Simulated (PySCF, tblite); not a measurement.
# C7H6: bond homolysis, EPR parameters, part 3 of 3

tblite 0.8.0 and PySCF 2.14.0. Atoms count from 0. Earlier steps stand in the parts before.

## 18. Bond homolysis: M06-2X/def2-TZVP

This step combines the energies above: geometries from PBE0-D3(BJ)/def2-SVP, zero-point and thermal terms from GFN2-xTB.

Job settings and geometry (Å):

```
{"job": {"kind": "bd", "cap": 6, "geom": {"xc": "PBE0", "basis": "def2-SVP", "d3": "d3bj", "grid": 1}, "level": {"xc": "M06-2X", "basis": "def2-TZVP", "grid": 3}}, "charge": 0, "multiplicity": 1}
C     -1.552901     0.603783    -0.081724
C     -1.468500    -0.774584     0.156246
C     -0.233938    -1.448531     0.253370
C      0.854374    -0.618590     0.092008
C      0.772716     0.710830    -0.137764
C     -0.408958     1.412205    -0.241293
C      2.142320     0.121576    -0.059503
H     -2.542780     1.063390    -0.145701
H     -2.395563    -1.342885     0.269477
H     -0.185298    -2.524562     0.438719
H     -0.491435     2.486090    -0.427016
H      2.733935    -0.001065    -0.979397
H      2.765757     0.312953     0.827030
```

Output (the driver's rows laid out field by field):

```text
homolysis bond by bond, M06-2X/def2-TZVP // PBE0-D3(BJ)/def2-SVP

row 1
  atoms                   2 9
  elements                C H
  length                  1.093
  fragments               formula C7H5, charge 0, multiplicity 2, smiles [c]1cccc2c1C2, kept yes, pieces 1, point_group Cs, largest_spin C 0.946; formula H, charge 0, multiplicity 2, smiles [H], kept yes, pieces 1
  electronic              486.47
  zero_kelvin             453.18
  enthalpy                459.43
  free_energy             421.81

row 2
  atoms                   0 7
  elements                C H
  length                  1.0932
  fragments               formula C7H5, charge 0, multiplicity 2, smiles [c]1ccc2c(c1)C2, kept yes, pieces 1, point_group Cs, largest_spin C 1.016; formula H, charge 0, multiplicity 2, smiles [H], kept yes, pieces 1
  electronic              492.28
  zero_kelvin             457.7
  enthalpy                464.08
  free_energy             426.22

row 3
  atoms                   6 11
  elements                C H
  length                  1.1006
  fragments               formula C7H5, charge 0, multiplicity 2, smiles [CH]1c2ccccc21, kept yes, pieces 1, point_group C2v, largest_spin C 0.515; formula H, charge 0, multiplicity 2, smiles [H], kept yes, pieces 1
  electronic              399.53
  zero_kelvin             361.74
  enthalpy                368.91
  free_energy             331.64
```

Run time: 9.3 min. Hardware: 1 thread of Arm Neoverse N1, shared host; peak memory 0.9 GiB.

Some single points behind these values are not shown above.

Dissociation energies (kJ/mol, gas phase, 298 K for the thermal columns):

```csv
bond,fragments,electronic,enthalpy,free energy
C2–H9,[c]1cccc2c1C2 + [H],486.5,459.4,421.8
C0–H7,[c]1ccc2c(c1)C2 + [H],492.3,464.1,426.2
C6–H11,[CH]1c2ccccc21 + [H],399.5,368.9,331.6
```

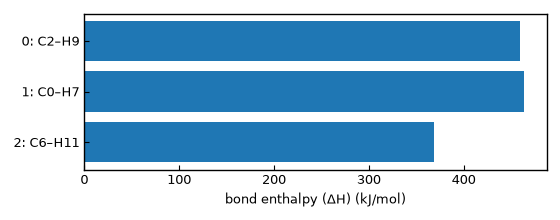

Dissociation energies, as enthalpies.

## 19. EPR parameters (C7H5 radical, [CH]1c2ccccc21): UKS B3LYP, pcH-1 on C H

Job settings and geometry (Å):

```
{"job": {"kind": "epr", "basis": "pcH-1"}, "charge": 0, "multiplicity": 2}
C     -1.566746     0.592564    -0.136677
C     -1.485399    -0.779372     0.100717
C     -0.251618    -1.456009     0.316503
C      0.842012    -0.618149     0.265761
C      0.760143     0.764164     0.026255
C     -0.423122     1.439181    -0.184816
C      2.000829     0.158587     0.230061
H     -2.554725     1.033679    -0.292620
H     -2.412962    -1.357489     0.121071
H     -0.206251    -2.530522     0.501061
H     -0.505235     2.511112    -0.371798
H      3.081814     0.236455     0.308193
```

With the program's defaults for keys left out, this is: UKS B3LYP, pcH-1 on C H, non-relativistic, mean-field spin-orbit, GIAO.

The program printed:

```text
UKS, coarse grid
  cycle   1  E = -269.58394423  |g| = 2.53e-01
  cycle   2  E = -269.55896005  |g| = 3.36e-01
  cycle   3  E = -269.61677247  |g| = 8.90e-02
  cycle   4  E = -269.62077844  |g| = 3.21e-02
  cycle   5  E = -269.62138416  |g| = 9.51e-03
  cycle   6  E = -269.62143694  |g| = 4.33e-03
  cycle   7  E = -269.62145403  |g| = 1.46e-03
  cycle   8  E = -269.62145656  |g| = 7.97e-04
UKS, final grid
  cycle   1  E = -269.62143892  |g| = 1.24e-03
  cycle   2  E = -269.62143785  |g| = 1.92e-03
  cycle   3  E = -269.62143967  |g| = 1.11e-04
  cycle   4  E = -269.62143968  |g| = 3.74e-05
  cycle   5  E = -269.62143968  |g| = 3.06e-05
  cycle   6  E = -269.62143968  |g| = 4.89e-06
E = -269.62143968 Eh   <S^2> = 0.7588 (exact 0.7500)
g shifts (ppm)      1          2          3
  rmc          -147       -147       -147
  gc             -2         34         22
  oz_so         -17        311        924
  total        -167        197        799
hyperfine (MHz)  atom isotope    a_iso     a_fc   dipolar eigenvalues
    0   13C       0.46       0.46    -10.60    -10.05     20.65
    1   13C       0.43       0.43    -10.58    -10.03     20.61
    2   13C      12.26      12.26    -16.42    -16.07     32.49
    3   13C     -26.71     -26.71     -3.17     -2.05      5.22
    4   13C     -26.70     -26.70     -3.16     -2.05      5.21
    5   13C      12.25      12.25    -16.41    -16.06     32.47
    6   13C      57.72      57.72    -47.72    -44.80     92.52
    7    1H      -9.38      -9.38     -5.61     -1.83      7.44
    8    1H      -9.36      -9.36     -5.60     -1.83      7.44
    9    1H     -13.51     -13.51     -7.78     -1.57      9.36
   10    1H     -13.50     -13.50     -7.78     -1.57      9.36
   11    1H     -43.77     -43.77    -21.71     -0.15     21.86
```

It took 58 s on 1 thread of Arm Neoverse N1, shared host; peak memory 0.72 GiB.

Principal g values 2.00215, 2.00252, 2.00312; g(iso) = 2.00260, against 2.00232 for a free electron.

Hyperfine couplings; where a row names several nuclei, a(iso) is their mean (it holds for fast rotation or exchange) and the dipolar term the largest among them:

```csv
nuclei,isotope,a(iso) (MHz),"a(iso) (G, at g = 2.0023)",largest dipolar term (MHz)
C6,13C,57.7,20.6,92.5
H11,1H,-43.8,-15.6,21.9
"C3, C4",13C,-26.7,-9.5,5.2
"H9, H10",1H,-13.5,-4.8,9.4
"C2, C5",13C,12.3,4.4,32.5
"H7, H8",1H,-9.4,-3.3,7.4
"C0, C1",13C,0.4,0.2,20.6
```

Mulliken spin populations:

```csv
atom,value (e)
C0,0.10
C1,0.10
C2,0.19
C3,-0.05
C4,-0.05
C5,0.19
C6,0.57
H7,-0.01
H8,-0.01
H9,-0.01
H10,-0.01
H11,-0.02
```

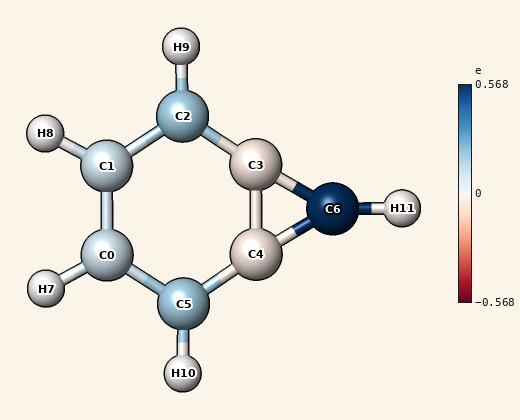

Mulliken spin populations, as colours on the atoms.

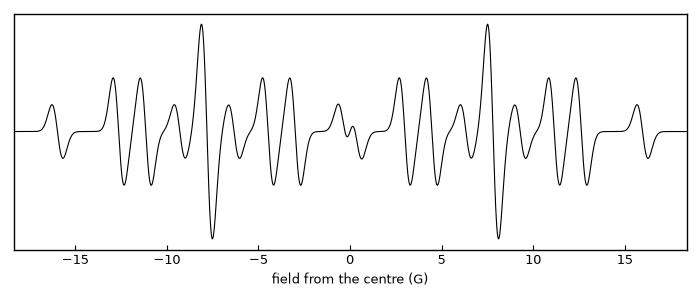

First-order isotropic spectrum (first derivative, main isotopes with spin only, couplings over 0.8 MHz, Gaussian width 0.3 G; couplings of the frozen geometry, rotation of groups not averaged beyond the rows shown).

## 20. Spectra of the species

Job settings and geometry (Å):

```
{"job": {"kind": "bd", "cap": 6, "geom": {"xc": "PBE0", "basis": "def2-SVP", "d3": "d3bj", "grid": 1}, "level": {"xc": "M06-2X", "basis": "def2-TZVP", "grid": 3}, "spectra": true}, "charge": 0, "multiplicity": 1}
C     -1.552901     0.603783    -0.081724
C     -1.468500    -0.774584     0.156246
C     -0.233938    -1.448531     0.253370
C      0.854374    -0.618590     0.092008
C      0.772716     0.710830    -0.137764
C     -0.408958     1.412205    -0.241293
C      2.142320     0.121576    -0.059503
H     -2.542780     1.063390    -0.145701
H     -2.395563    -1.342885     0.269477
H     -0.185298    -2.524562     0.438719
H     -0.491435     2.486090    -0.427016
H      2.733935    -0.001065    -0.979397
H      2.765757     0.312953     0.827030
```

The program printed:

```text
epr [CH]1c2ccccc21 +0: UKS B3LYP, pcH-1 on C H, non-relativistic, mean-field spin-orbit, GIAO
```

Run time: 58 s. Hardware: 1 thread of Arm Neoverse N1, shared host; peak memory 0.72 GiB.

This step only lists the spectra that were run on the species above.

## 21. Single point (C₇H₆): BHandHLYP/6-31G

Geometry: PBE0-D3(BJ)/def2-SVP.

Settings changed since step 20:

```diff
@@ -1,2 +1,2 @@
-{"job": {"kind": "bd", "cap": 6, "geom": {"xc": "PBE0", "basis": "def2-SVP", "d3": "d3bj", "grid": 1}, "level": {"xc": "M06-2X", "basis": "def2-TZVP", "grid": 3}, "spectra": true}, "charge": 0, "multiplicity": 1}
+{"job": {"kind": "sp", "xc": "BHandHLYP", "basis": "6-31G", "grid": 1}, "charge": 0, "multiplicity": 1}
 C     -1.552901     0.603783    -0.081724
```

The program printed:

```text
final grid: 51096 points
cycle   1  E = -269.9762028627  dE =  1.742e+00  |g| = 2.359e-01  |ddm| = 3.688e+00
cycle   2  E = -269.9952577853  dE = -1.905e-02  |g| = 1.048e-01  |ddm| = 6.014e-01
cycle   3  E = -269.9982068085  dE = -2.949e-03  |g| = 4.368e-02  |ddm| = 2.680e-01
cycle   4  E = -269.9987445175  dE = -5.377e-04  |g| = 8.029e-03  |ddm| = 7.137e-02
cycle   5  E = -269.9987621476  dE = -1.763e-05  |g| = 1.645e-03  |ddm| = 1.186e-02
cycle   6  E = -269.9987628127  dE = -6.651e-07  |g| = 9.468e-04  |ddm| = 3.351e-03
cycle   7  E = -269.9987630592  dE = -2.465e-07  |g| = 6.842e-05  |ddm| = 1.328e-03
cycle   8  E = -269.9987630624  dE = -3.155e-09  |g| = 4.351e-05  |ddm| = 2.118e-04
converged SCF energy = -269.9987630624
```

It took 2.1 s on 1 thread of Arm Neoverse N1, shared host.

## 22. Single point (C₇H₅ radical, [c]1cccc2c1C2): BHandHLYP/6-31G

Geometry: PBE0-D3(BJ)/def2-SVP.

Job settings and geometry (Å):

```
{"job": {"kind": "sp", "xc": "BHandHLYP", "basis": "6-31G", "grid": 1}, "charge": 0, "multiplicity": 2}
C     -1.564550     0.589329    -0.077900
C     -1.475637    -0.790122     0.167551
C     -0.220586    -1.394463     0.250532
C      0.886944    -0.634615     0.091469
C      0.772980     0.709477    -0.149700
C     -0.416650     1.392222    -0.246959
C      2.145278     0.144581    -0.077505
H     -2.554166     1.050306    -0.139834
H     -2.392207    -1.373535     0.290432
H     -0.500090     2.464859    -0.437694
H      2.728759     0.022722    -1.002316
H      2.768438     0.348757     0.805992
```

The program printed:

```text
final grid: 48624 points
cycle   1  E = -269.2776842535  dE =  1.802e+00  |g| = 1.739e-01  |ddm| = 2.620e+00
cycle   2  E = -269.3034551046  dE = -2.577e-02  |g| = 1.262e-01  |ddm| = 5.198e-01
cycle   3  E = -269.3116900674  dE = -8.235e-03  |g| = 6.121e-02  |ddm| = 2.521e-01
cycle   4  E = -269.3146924441  dE = -3.002e-03  |g| = 1.854e-02  |ddm| = 1.047e-01
cycle   5  E = -269.3150328835  dE = -3.404e-04  |g| = 7.673e-03  |ddm| = 3.989e-02
cycle   6  E = -269.3151727861  dE = -1.399e-04  |g| = 4.409e-03  |ddm| = 2.421e-02
cycle   7  E = -269.3152234601  dE = -5.067e-05  |g| = 3.008e-03  |ddm| = 1.243e-02
cycle   8  E = -269.3152620351  dE = -3.858e-05  |g| = 2.252e-03  |ddm| = 1.164e-02
cycle   9  E = -269.3152921133  dE = -3.008e-05  |g| = 1.601e-03  |ddm| = 1.161e-02
cycle  10  E = -269.3153184309  dE = -2.632e-05  |g| = 7.577e-04  |ddm| = 1.774e-02
cycle  11  E = -269.3153219064  dE = -3.475e-06  |g| = 4.417e-04  |ddm| = 6.027e-03
cycle  12  E = -269.3153226805  dE = -7.741e-07  |g| = 1.401e-04  |ddm| = 3.298e-03
cycle  13  E = -269.3153227282  dE = -4.766e-08  |g| = 8.917e-05  |ddm| = 6.905e-04
cycle  14  E = -269.3153227364  dE = -8.213e-09  |g| = 3.382e-05  |ddm| = 1.976e-04
converged SCF energy = -269.3153227364
```

Wall time 5.1 s (1 thread of Arm Neoverse N1, shared host).

## 23. Single point (H radical): BHandHLYP/6-31G

Geometry: atom.

Job settings and geometry (Å):

```
{"job": {"kind": "sp", "xc": "BHandHLYP", "basis": "6-31G", "grid": 1}, "charge": 0, "multiplicity": 2}
H      0.000000     0.000000     0.000000
```

The program printed:

```text
final grid: 2472 points
cycle   1  E = -0.4933581395  dE = -1.018e-01  |g| = 5.839e-02  |ddm| = 4.991e-01
cycle   2  E = -0.4967658823  dE = -3.408e-03  |g| = 9.920e-03  |ddm| = 9.825e-02
cycle   3  E = -0.4968663906  dE = -1.005e-04  |g| = 4.518e-05  |ddm| = 1.970e-02
cycle   4  E = -0.4968663924  dE = -1.753e-09  |g| = 1.799e-05  |ddm| = 5.358e-05
converged SCF energy = -0.4968663924
```

It took 0.04 s on 1 thread of Arm Neoverse N1, shared host.

## 24. Single point (C₇H₅ radical, [c]1ccc2c(c1)C2): BHandHLYP/6-31G

Geometry: PBE0-D3(BJ)/def2-SVP.

Job settings and geometry (Å):

```
{"job": {"kind": "sp", "xc": "BHandHLYP", "basis": "6-31G", "grid": 1}, "charge": 0, "multiplicity": 2}
C     -1.496026     0.574795    -0.075885
C     -1.478395    -0.787205     0.159546
C     -0.231719    -1.455356     0.250738
C      0.850337    -0.615459     0.084433
C      0.766612     0.714011    -0.144198
C     -0.413199     1.433096    -0.246309
C      2.140042     0.122697    -0.070787
H     -2.411730    -1.346346     0.274290
H     -0.177085    -2.531502     0.435489
H     -0.505223     2.506202    -0.431062
H      2.727453     0.003308    -0.993732
H      2.765524     0.316602     0.813684
```

The program printed:

```text
final grid: 48624 points
cycle   1  E = -269.2829311016  dE =  1.776e+00  |g| = 1.640e-01  |ddm| = 2.615e+00
cycle   2  E = -269.3106609930  dE = -2.773e-02  |g| = 6.230e-02  |ddm| = 4.500e-01
cycle   3  E = -269.3130917779  dE = -2.431e-03  |g| = 4.258e-02  |ddm| = 1.710e-01
cycle   4  E = -269.3142658236  dE = -1.174e-03  |g| = 1.130e-02  |ddm| = 6.944e-02
cycle   5  E = -269.3143952844  dE = -1.295e-04  |g| = 6.803e-03  |ddm| = 2.260e-02
cycle   6  E = -269.3144861070  dE = -9.082e-05  |g| = 3.639e-03  |ddm| = 1.570e-02
cycle   7  E = -269.3145403387  dE = -5.423e-05  |g| = 2.739e-03  |ddm| = 1.257e-02
cycle   8  E = -269.3145947592  dE = -5.442e-05  |g| = 1.901e-03  |ddm| = 1.717e-02
cycle   9  E = -269.3146227289  dE = -2.797e-05  |g| = 1.323e-03  |ddm| = 1.432e-02
cycle  10  E = -269.3146350921  dE = -1.236e-05  |g| = 4.119e-04  |ddm| = 1.347e-02
cycle  11  E = -269.3146360062  dE = -9.142e-07  |g| = 2.132e-04  |ddm| = 3.527e-03
cycle  12  E = -269.3146360770  dE = -7.077e-08  |g| = 7.696e-05  |ddm| = 7.284e-04
cycle  13  E = -269.3146360862  dE = -9.163e-09  |g| = 3.006e-05  |ddm| = 2.632e-04
converged SCF energy = -269.3146360862
```

Run time: 4.9 s. Hardware: 1 thread of Arm Neoverse N1, shared host.

## 25. Single point (C₇H₅ radical, [CH]1c2ccccc21): BHandHLYP/6-31G

Geometry: PBE0-D3(BJ)/def2-SVP.

Job settings and geometry (Å):

```
{"job": {"kind": "sp", "xc": "BHandHLYP", "basis": "6-31G", "grid": 1}, "charge": 0, "multiplicity": 2}
C     -1.566746     0.592564    -0.136677
C     -1.485399    -0.779372     0.100717
C     -0.251618    -1.456009     0.316503
C      0.842012    -0.618149     0.265761
C      0.760143     0.764164     0.026255
C     -0.423122     1.439181    -0.184816
C      2.000829     0.158587     0.230061
H     -2.554725     1.033679    -0.292620
H     -2.412962    -1.357489     0.121071
H     -0.206251    -2.530522     0.501061
H     -0.505235     2.511112    -0.371798
H      3.081814     0.236455     0.308193
```

The program printed:

```text
final grid: 48624 points
cycle   1  E = -269.3130970761  dE =  1.842e+00  |g| = 1.847e-01  |ddm| = 2.619e+00
cycle   2  E = -269.3296546682  dE = -1.656e-02  |g| = 1.472e-01  |ddm| = 5.168e-01
cycle   3  E = -269.3413064217  dE = -1.165e-02  |g| = 5.236e-02  |ddm| = 2.571e-01
cycle   4  E = -269.3434115784  dE = -2.105e-03  |g| = 1.307e-02  |ddm| = 1.074e-01
cycle   5  E = -269.3436373969  dE = -2.258e-04  |g| = 5.990e-03  |ddm| = 2.594e-02
cycle   6  E = -269.3437451616  dE = -1.078e-04  |g| = 3.188e-03  |ddm| = 2.478e-02
cycle   7  E = -269.3437648727  dE = -1.971e-05  |g| = 1.266e-03  |ddm| = 1.090e-02
cycle   8  E = -269.3437676013  dE = -2.729e-06  |g| = 2.599e-04  |ddm| = 4.506e-03
cycle   9  E = -269.3437677433  dE = -1.420e-07  |g| = 1.569e-04  |ddm| = 1.089e-03
cycle  10  E = -269.3437677652  dE = -2.194e-08  |g| = 4.114e-05  |ddm| = 2.803e-04
cycle  11  E = -269.3437677687  dE = -3.549e-09  |g| = 1.473e-05  |ddm| = 1.648e-04
converged SCF energy = -269.3437677687
```

Wall time 4.3 s (1 thread of Arm Neoverse N1, shared host).

## 26. Bond homolysis: BHandHLYP/6-31G

This step combines the energies above: geometries from PBE0-D3(BJ)/def2-SVP, zero-point and thermal terms from GFN2-xTB.

Job settings and geometry (Å):

```
{"job": {"kind": "bd", "cap": 6, "geom": {"xc": "PBE0", "basis": "def2-SVP", "d3": "d3bj", "grid": 1}, "level": {"xc": "BHandHLYP", "basis": "6-31G", "grid": 1}}, "charge": 0, "multiplicity": 1}
C     -1.552901     0.603783    -0.081724
C     -1.468500    -0.774584     0.156246
C     -0.233938    -1.448531     0.253370
C      0.854374    -0.618590     0.092008
C      0.772716     0.710830    -0.137764
C     -0.408958     1.412205    -0.241293
C      2.142320     0.121576    -0.059503
H     -2.542780     1.063390    -0.145701
H     -2.395563    -1.342885     0.269477
H     -0.185298    -2.524562     0.438719
H     -0.491435     2.486090    -0.427016
H      2.733935    -0.001065    -0.979397
H      2.765757     0.312953     0.827030
```

Output (the driver's rows laid out field by field):

```text
homolysis bond by bond, BHandHLYP/6-31G // PBE0-D3(BJ)/def2-SVP

row 1
  atoms                   2 9
  elements                C H
  length                  1.093
  fragments               formula C7H5, charge 0, multiplicity 2, smiles [c]1cccc2c1C2, kept yes, pieces 1, point_group Cs, largest_spin C 0.994; formula H, charge 0, multiplicity 2, smiles [H], kept yes, pieces 1
  electronic              489.85
  zero_kelvin             456.56
  enthalpy                462.82
  free_energy             425.2

row 2
  atoms                   0 7
  elements                C H
  length                  1.0932
  fragments               formula C7H5, charge 0, multiplicity 2, smiles [c]1ccc2c(c1)C2, kept yes, pieces 1, point_group Cs, largest_spin C 1.054; formula H, charge 0, multiplicity 2, smiles [H], kept yes, pieces 1
  electronic              491.65
  zero_kelvin             457.07
  enthalpy                463.45
  free_energy             425.6

row 3
  atoms                   6 11
  elements                C H
  length                  1.1006
  fragments               formula C7H5, charge 0, multiplicity 2, smiles [CH]1c2ccccc21, kept yes, pieces 1, point_group C2v, largest_spin C 0.617; formula H, charge 0, multiplicity 2, smiles [H], kept yes, pieces 1
  electronic              415.17
  zero_kelvin             377.38
  enthalpy                384.55
  free_energy             347.28
```

Run time: 17 s. Hardware: 1 thread of Arm Neoverse N1, shared host.

Dissociation energies (kJ/mol, gas phase, 298 K for the thermal columns):

```csv
bond,fragments,electronic,enthalpy,free energy
C2–H9,[c]1cccc2c1C2 + [H],489.9,462.8,425.2
C0–H7,[c]1ccc2c(c1)C2 + [H],491.6,463.4,425.6
C6–H11,[CH]1c2ccccc21 + [H],415.2,384.6,347.3
```

## 27. What came out

The summary covers parts 1 to 3.

```
                                     quantity                 value
    strongest single infrared mode (GFN2-xTB)  3017 cm⁻¹, 64 km/mol
                 zero-point energy (GFN2-xTB)         64.0 kcal/mol
                                  point group                   C2v
         rotational constants (main isotopes)  5.54, 3.19, 2.05 GHz
 bond enthalpy (ΔH), C2–H9 (M06-2X/def2-TZVP)          459.4 kJ/mol
 bond enthalpy (ΔH), C0–H7 (M06-2X/def2-TZVP)          464.1 kJ/mol
bond enthalpy (ΔH), C6–H11 (M06-2X/def2-TZVP)          368.9 kJ/mol
  bond enthalpy (ΔH), C2–H9 (BHandHLYP/6-31G)          462.8 kJ/mol
  bond enthalpy (ΔH), C0–H7 (BHandHLYP/6-31G)          463.4 kJ/mol
```

**Reading.** No mode is imaginary among the 33: a minimum at this level. The strongest single mode, at 3017 cm⁻¹, moves mainly H11 and H12. GFN2-xTB is a fitted tight-binding method: band positions and strengths are rough. Its intensities can rank the bands wrongly. Relaxing lowered the energy by 0.068 eV in 3 steps; the close pair that moved most is C3–C4, from 1.380 to 1.352 Å (PBE0/def2-SVP). At M06-2X/def2-TZVP the bond enthalpy (ΔH) runs from 368.9 kJ/mol (C6–H11) to 464.1 kJ/mol (C0–H7). At BHandHLYP/6-31G the bond enthalpy (ΔH) runs from 384.6 kJ/mol (C6–H11) to 463.4 kJ/mol (C0–H7).
